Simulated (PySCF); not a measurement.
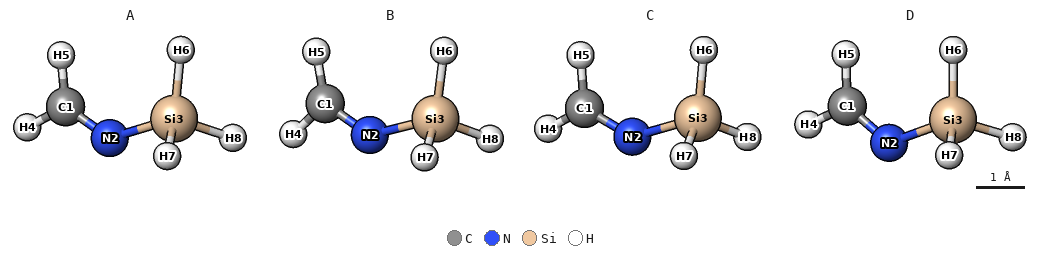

4 geometries from one relaxation of CH$_{5}$NSi, in shuffled order. Style: ball-and-stick. Shown at a tilt.

The start comes from GFN2-xTB. Its atoms were then displaced at random by about 0.03 Å.

The calculation used PBE0-D3(BJ)/def2-SVP geometry optimisation, gas phase (PySCF). 

Put them in the order of the run, from the start to the converged end.

Answer. C, B, A, D. They are steps 0, 1, 2, 8, at +0.488 eV, +0.153 eV, +0.047 eV relative to the last. After 8 geometry steps the energy has fallen by 0.488 eV. H6 moves most after the best rigid fit: 0.26 Å. Largest moves by element: H 0.26 Å, N 0.16 Å, Si 0.13 Å, C 0.09 Å. Near-neighbour distances that change, for instance: Si3–H8 1.403 → 1.491 Å, Si3–H7 1.420 → 1.491 Å, C1–H4 1.061 → 1.107 Å, C1–N2 1.301 → 1.261 Å. Bond angles that change, for instance: C1–N2–Si3 139.0° → 124.9°, H7–Si3–H8 118.3° → 109.2°, N2–Si3–H7 100.0° → 108.0°.

Cost: the PBE0-D3(BJ)/def2-SVP geometry optimisation behind this (8 atoms in its input) took 8.1 s of wall time on one thread of Intel Xeon 6975P-C, with a peak memory of 0.3 GiB. The host was shared with other jobs, which can slow a run.
